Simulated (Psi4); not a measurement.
P4: geometry relaxation (part 1 of 4)

P4 (PPPP tetrahedron), computed with TPSS/def2-TZVP, RKS, dispersion D3(BJ) (Psi4 1.11).

The geometry comes from this level: GFN2-xTB.

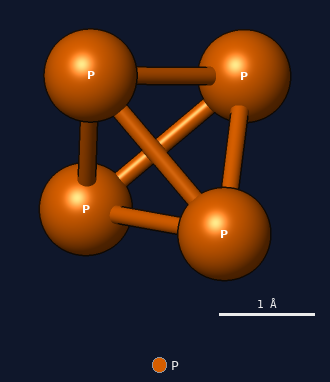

*The starting structure (ball-and-stick view, seen at a tilt).*

## The input (calc.py)
```python
import psi4

psi4.set_memory(1600000000)
psi4.set_num_threads(1)
psi4.core.set_output_file('output.dat', False)

mol = psi4.geometry("""
0 1
P      1.237350     0.508660     0.014870
P     -0.533910     0.090090     1.223310
P      0.050100    -1.284450    -0.371180
P     -0.753550     0.685700    -0.867000
units angstrom
symmetry c1
""")

options = {'reference': 'rks', 'geom_maxiter': 60}
psi4.set_options(options)

e_tot, wfn = psi4.optimize('tpss-d3bj/def2-TZVP', molecule=mol, return_wfn=True)
print(f'tpss-d3bj/def2-TZVP energy: {e_tot:.10f} Eh')
print(mol.to_string(dtype='xyz', units='Angstrom'))
```

Machine: 1 thread of Intel Xeon (Sapphire Rapids), 64 GiB of memory available, shared host.

Command:
```bash
python calc.py
```

## What the program printed
```
gradient() will perform analytic gradient computation.

   => Loading Basis Set <=

    Name: DEF2-TZVP
    Role: ORBITAL
    Keyword: BASIS

   => TPSS-D3(BJ): Empirical Dispersion <=

        s6 =       1.000000
        s8 =       1.943500
        a1 =       0.453500
        a2 =       4.475200

         ---------------------------------------------------------
                                   SCF
                              RKS Reference
                        1 Threads,   1525 MiB Core
         ---------------------------------------------------------

  ==> Geometry <==

    Molecular point group: c1
    Full point group: C1

    Geometry (in Angstrom), charge = 0, multiplicity = 1:

       Center              X                  Y                   Z               Mass
    ------------   -----------------  -----------------  -----------------  -----------------
         P            1.237352500000     0.508660000000     0.014870000000    30.973761998420
         P           -0.533907500000     0.090090000000     1.223310000000    30.973761998420
         P            0.050102500000    -1.284450000000    -0.371180000000    30.973761998420
         P           -0.753547500000     0.685700000000    -0.867000000000    30.973761998420

  Running in c1 symmetry.

  Rotational constants: A =      0.11404  B =      0.11402  C =      0.11402 [cm^-1]
  Rotational constants: A =   3418.82162  B =   3418.38317  C =   3418.26041 [MHz]
  Nuclear repulsion =  326.994415345636696

  Charge       = 0
  Multiplicity = 1
  Electrons    = 60
  Nalpha       = 30
  Nbeta        = 30

  ==> Algorithm <==

  SCF Algorithm Type is DF.
  DIIS enabled.
  MOM disabled.
  Fractional occupation disabled.
  Guess Type is SAD.
  Energy threshold   = 1.00e-08
  Density threshold  = 1.00e-08
  Integral threshold = 1.00e-12

  ==> Primary Basis <==

  Basis Set: DEF2-TZVP
    Blend: DEF2-TZVP
    Number of shells: 52
    Number of basis functions: 148
    Number of Cartesian functions: 168
    Spherical Harmonics?: true
    Max angular momentum: 3

  ==> DFT Potential <==

   => LibXC <=

    Version 7.1.2

   => Composite Functional: TPSS-D3BJ2B <=

    TPSS Meta-GGA XC Functional

    Deriv               =              1
    GGA                 =           TRUE
    Meta                =           TRUE

    Exchange Hybrid     =          FALSE
    MP2 Hybrid          =          FALSE

   => Exchange Functionals <=

    1.0000   XC_MGGA_X_TPSS

   => Correlation Functionals <=

    1.0000   XC_MGGA_C_TPSS

   => LibXC Density Thresholds  <==

    XC_MGGA_C_TPSS:  1.00E-15
    XC_MGGA_X_TPSS:  1.00E-15

   => Molecular Quadrature <=

    Radial Scheme          =       TREUTLER
    Pruning Scheme         =           NONE
    Nuclear Scheme         =       TREUTLER

    Blocking Scheme        =         OCTREE
    BS radius alpha        =              1
    Pruning alpha          =              1
    Radial Points          =             75
    Spherical Points       =            302
    Total Points           =          84000
    Total Blocks           =            699
    Max Points             =            256
    Max Functions          =            141
    Weights Tolerance      =       1.00E-15

   => Loading Basis Set <=

    Name: (DEF2-TZVP AUX)
    Role: JKFIT
    Keyword: DF_BASIS_SCF

  ==> Integral Setup <==

  DFHelper Memory: AOs need 0.089 GiB; user supplied 0.402 GiB.
  SCF_SUBTYPE=INCORE selected. In-core MEM_DF algorithm will be used.
  Using in-core AOs.

  ==> MemDFJK: Density-Fitted J/K Matrices <==

    J tasked:                   Yes
    K tasked:                    No
    wK tasked:                   No
    Memory [MiB]:               411
    Algorithm:                 Core
    Schwarz Cutoff:           1E-12
    Mask sparsity (%):       1.6983
    Fitting Condition:        1E-10

   => Auxiliary Basis Set <=

  Basis Set: (DEF2-TZVP AUX)
    Blend: DEF2-UNIVERSAL-JKFIT
    Number of shells: 152
    Number of basis functions: 512
    Number of Cartesian functions: 620
    Spherical Harmonics?: true
    Max angular momentum: 4

  Cached 100.0% of DFT collocation blocks in 0.715 [GiB].

  Minimum eigenvalue in the overlap matrix is 1.8425971716E-03.
  Reciprocal condition number of the overlap matrix is 2.9630797502E-04.
    Using symmetric orthogonalization.

  ==> Pre-Iterations <==

  SCF Guess: Superposition of Atomic Densities via on-the-fly atomic UHF (no occupation information).

   -------------------------
    Irrep   Nso     Nmo
   -------------------------
     A        148     148
   -------------------------
    Total     148     148
   -------------------------

  ==> Iterations <==

                           Total Energy        Delta E     RMS |[F,P]|

   @DF-RKS iter SAD: -1365.71364448519103   -1.36571e+03   0.00000e+00
   @DF-RKS iter   1: -1365.38407658596088    3.29568e-01   5.53466e-03 ADIIS/DIIS
   @DF-RKS iter   2: -1365.03691231663561    3.47164e-01   6.89106e-03 ADIIS/DIIS
   @DF-RKS iter   3: -1365.60692501584140   -5.70013e-01   1.21033e-03 ADIIS/DIIS
   @DF-RKS iter   4: -1365.62392955337168   -1.70045e-02   1.05657e-04 ADIIS/DIIS
   @DF-RKS iter   5: -1365.62403936400187   -1.09811e-04   1.37294e-05 DIIS
   @DF-RKS iter   6: -1365.62403971771096   -3.53709e-07   1.24371e-05 DIIS
   @DF-RKS iter   7: -1365.62404196513376   -2.24742e-06   3.16578e-06 DIIS
   @DF-RKS iter   8: -1365.62404211880425   -1.53670e-07   1.14441e-07 DIIS
   @DF-RKS iter   9: -1365.62404211897433   -1.70076e-10   2.20855e-08 DIIS
   @DF-RKS iter  10: -1365.62404211897842   -4.09273e-12   1.38659e-08 DIIS
   @DF-RKS iter  11: -1365.62404211897956   -1.13687e-12   6.42138e-09 DIIS
  Energy and wave function converged.

  ==> Post-Iterations <==

   Electrons on quadrature grid:
      Ntotal   =   59.9999968973 ; deviation = -3.103e-06

    Orbital Energies [Eh]
    ---------------------

    Doubly Occupied:

       1A    -76.612514     2A    -76.612507     3A    -76.612500
       4A    -76.612496     5A     -6.386144     6A     -6.386052
       7A     -6.386046     8A     -6.386043     9A     -4.563538
      10A     -4.563039    11A     -4.563032    12A     -4.563026
      13A     -4.562416    14A     -4.562413    15A     -4.562344
      16A     -4.562340    17A     -4.562337    18A     -4.562209
      19A     -4.562207    20A     -4.562205    21A     -0.752670
      22A     -0.498877    23A     -0.498845    24A     -0.498841
      25A     -0.324489    26A     -0.274415    27A     -0.274397
      28A     -0.274378    29A     -0.246058    30A     -0.246038

    Virtual:

      31A     -0.053857    32A     -0.053840    33A     -0.053825
      34A     -0.041624    35A     -0.041594    36A     -0.041580
      37A      0.070661    38A      0.125154    39A      0.125170
      40A      0.125177    41A      0.161205    42A      0.161212
      43A      0.161215    44A      0.171479    45A      0.171492
      46A      0.183481    47A      0.223497    48A      0.223518
      49A      0.223524    50A      0.297964    51A      0.297968
      52A      0.297974    53A      0.311766    54A      0.311778
      55A      0.390963    56A      0.390969    57A      0.391006
      58A      0.440161    59A      0.440206    60A      0.440226
      61A      0.468649    62A      0.468659    63A      0.468681
      64A      0.500775    65A      0.500803    66A      0.617218
      67A      0.696727    68A      0.696774    69A      0.696797
      70A      0.713950    71A      0.713960    72A      0.713966
      73A      0.971415    74A      1.031890    75A      1.031908
      76A      1.031925    77A      1.106824    78A      1.106836
      79A      1.174016    80A      1.211772    81A      1.211800
      82A      1.211831    83A      1.221573    84A      1.221582
      85A      1.221598    86A      1.260531    87A      1.260556
      88A      1.260569    89A      1.271696    90A      1.271704
      91A      1.271746    92A      1.276741    93A      1.276756
      94A      1.279275    95A      1.279292    96A      1.279318
      97A      1.332152    98A      1.332154    99A      1.332165
     100A      1.416990   101A      1.416999   102A      1.418219
     103A      1.418226   104A      1.418238   105A      1.421272
     106A      1.497601   107A      1.497681   108A      1.497715
     109A      1.622928   110A      1.632756   111A      1.632805
     112A      1.632838   113A      1.747130   114A      1.747148
     115A      1.747184   116A      1.784587   117A      1.784620
     118A      1.977600   119A      1.977611   120A      1.977668
     121A      2.064851   122A      2.115720   123A      2.115724
     124A      2.115746   125A      2.179615   126A      2.179633
     127A      2.379905   128A      2.379965   129A      2.380077
     130A      2.580059   131A      2.580084   132A      2.580108
     133A      7.243026   134A      7.243068   135A      7.243098
     136A      7.268618   137A      7.268661   138A      7.407220
     139A      7.407272   140A      7.407297   141A      7.589118
     142A      7.696923   143A      7.696973   144A      7.697051
     145A     13.633686   146A     13.684883   147A     13.685248
     148A     13.685471

    Final Occupation by Irrep:
              A
    DOCC [    30 ]
    NA   [    30 ]
    NB   [    30 ]

  @DF-RKS Final Energy: -1365.62404211897956

   => Energetics <=

    Nuclear Repulsion Energy =            326.9944153456366962
    One-Electron Energy =               -2540.5205934757623254
    Two-Electron Energy =                 941.0736269286933293
    DFT Exchange-Correlation Energy =     -93.1608980935001512
    Empirical Dispersion Energy =          -0.0105928240471134
    VV10 Nonlocal Energy =                  0.0000000000000000
    Total Energy =                      -1365.6240421189795597

Computation Completed

Properties will be evaluated at   0.000000,   0.000000,   0.000000 [a0]

Properties computed using the SCF density matrix

 Multipole Moments:

 ------------------------------------------------------------------------------------
     Multipole            Electronic (a.u.)      Nuclear  (a.u.)        Total (a.u.)
 ------------------------------------------------------------------------------------

 L = 1.  Multiply by 2.5417464519 to convert [e a0] to [Debye]
 Dipole X            :          0.0000082           -0.0000000            0.0000082
 Dipole Y            :          0.0000177            0.0000000            0.0000177
 Dipole Z            :          0.0000279           -0.0000000            0.0000279
 Magnitude           :                                                    0.0000340

 ------------------------------------------------------------------------------------

	total time  =         11 seconds =       0.18 minutes

         ------------------------------------------------------------
                                   SCF GRAD
         ------------------------------------------------------------

  ==> Geometry <==

    Molecular point group: c1
    Full point group: C1

    Geometry (in Angstrom), charge = 0, multiplicity = 1:

       Center              X                  Y                   Z               Mass
    ------------   -----------------  -----------------  -----------------  -----------------
         P            1.237352500000     0.508660000000     0.014870000000    30.973761998420
         P           -0.533907500000     0.090090000000     1.223310000000    30.973761998420
         P            0.050102500000    -1.284450000000    -0.371180000000    30.973761998420
         P           -0.753547500000     0.685700000000    -0.867000000000    30.973761998420

  Nuclear repulsion =  326.994415345636696

  ==> Basis Set <==

  Basis Set: DEF2-TZVP
    Blend: DEF2-TZVP
    Number of shells: 52
    Number of basis functions: 148
    Number of Cartesian functions: 168
    Spherical Harmonics?: true
    Max angular momentum: 3

  ==> DFJKGrad: Density-Fitted SCF Gradients <==

    Gradient:                    1
    J tasked:                  Yes
    K tasked:                   No
    wK tasked:                  No
    Integrals threads:           1
    Memory [MiB]:             1144
    Schwarz Cutoff:          1E-12
    Fitting Condition:       1E-10

   => Auxiliary Basis Set <=

  Basis Set: (DEF2-TZVP AUX)
    Blend: DEF2-UNIVERSAL-JKFIT
    Number of shells: 152
    Number of basis functions: 512
    Number of Cartesian functions: 620
    Spherical Harmonics?: true
    Max angular momentum: 4

   => Molecular Quadrature <=

    Radial Scheme          =       TREUTLER
    Pruning Scheme         =           NONE
    Nuclear Scheme         =       TREUTLER

    Blocking Scheme        =         OCTREE
    BS radius alpha        =              1
    Pruning alpha          =              1
    Radial Points          =             75
    Spherical Points       =            302
    Total Points           =          84000
    Total Blocks           =            699
    Max Points             =            256
    Max Functions          =            141
    Weights Tolerance      =       1.00E-15

  -Total Gradient:
     Atom            X                  Y                   Z
    ------   -----------------  -----------------  -----------------
       1       -0.007983246869    -0.003150275420    -0.000118486444
       2        0.003474232594    -0.000581918661    -0.007908279668
       3       -0.000328346109     0.008262321283     0.002303451661
       4        0.004828732830    -0.004433252038     0.005680425459

	total time  =          2 seconds =       0.03 minutes

    			-----------------------------------------

    			 OPTKING 3.0: for geometry optimizations

    			        with contributions from

    			-----------------------------------------

	                            ===> Fragment 1 <==

	 Z (Atomic Numbers)          Masses                          Geom
	      15.000000            30.973762          2.33825735  0.96122809  0.02810023
	      15.000000            30.973762         -1.00893895  0.17024543  2.31172087
	      15.000000            30.973762          0.09468000 -2.42725872 -0.70142854
	      15.000000            30.973762         -1.42399840  1.29578520 -1.63839255

	 - Coordinate -           - BOHR/RAD -       - ANG/DEG -
	 R(1,2)           =         4.128474           2.184695
	 R(1,3)           =         4.128885           2.184912
	 R(1,4)           =         4.128401           2.184656
	 R(2,3)           =         4.128447           2.184680
	 R(2,4)           =         4.128258           2.184580
	 R(3,4)           =         4.128600           2.184761
	 B(1,2,3)         =         1.047316          60.006809
	 B(1,2,4)         =         1.047207          60.000563
	 B(1,3,2)         =         1.047144          59.996927
	 B(1,3,4)         =         1.047102          59.994521
	 B(1,4,2)         =         1.047238          60.002324
	 B(1,4,3)         =         1.047305          60.006164
	 B(2,1,3)         =         1.047132          59.996264
	 B(2,1,4)         =         1.047147          59.997113
	 B(2,3,4)         =         1.047123          59.995737
	 B(2,4,3)         =         1.047202          60.000283
	 B(3,1,4)         =         1.047186          59.999315
	 B(3,2,4)         =         1.047267          60.003980
	 D(1,2,3,4)       =        -1.230895         -70.525064
	 D(1,2,4,3)       =         1.231073          70.535264
	 D(1,3,2,4)       =         1.230895          70.525064
	 D(1,3,4,2)       =        -1.230963         -70.528993
	 D(1,4,2,3)       =        -1.231073         -70.535264
	 D(1,4,3,2)       =         1.230963          70.528993
	 D(2,1,3,4)       =         1.230929          70.527049
	 D(2,1,4,3)       =        -1.230905         -70.525662
	 D(2,3,1,4)       =        -1.230929         -70.527049
	 D(2,4,1,3)       =         1.230905          70.525662
	 D(3,1,2,4)       =        -1.230992         -70.530644
	 D(3,2,1,4)       =         1.230992          70.530644
```

Cost: the Psi4 run behind this (4 atoms in its input) took 32 s of wall time on one thread of Intel Xeon Platinum 8488C (Sapphire Rapids). The machine was shared with other jobs, which can slow a run.
